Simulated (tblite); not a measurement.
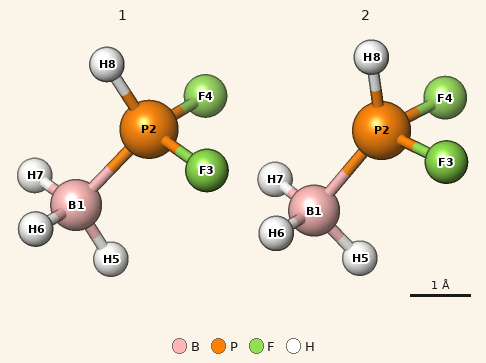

Two geometries of BPH4F2, drawn at one scale. One is the start of a relaxation, the other its converged end. A ball-and-stick model, seen from a free direction.

These are results of GFN2-xTB geometry optimisation, gas phase in tblite 0.8.0, not measurements. 

> Which one is relaxed?

Structure 2 is the relaxed one. After 25 geometry steps the energy has fallen by 21.6 kcal/mol. The largest move after the best rigid fit is that of H8, 0.38 Å. Largest moves by element: H 0.38 Å, F 0.21 Å, P 0.18 Å, B 0.14 Å. Near-neighbour distances that change, for instance: P2–F3 1.679 → 1.602 Å, P2–H8 1.424 → 1.400 Å, B1–H7 1.197 → 1.185 Å, B1–P2 1.881 → 1.891 Å. Bond angles that change, for instance: B1–P2–H8 109.4° → 136.0°, F3–P2–F4 109.7° → 95.0°, F3–P2–H8 108.7° → 94.5°.

The GFN2-xTB geometry optimisation behind this (8 atoms in its input) took 0.13 s (wall time) on one thread of Intel Xeon Platinum 8259CL, with a peak memory of 0.18 GiB. The host was shared with other jobs, which can slow a run.
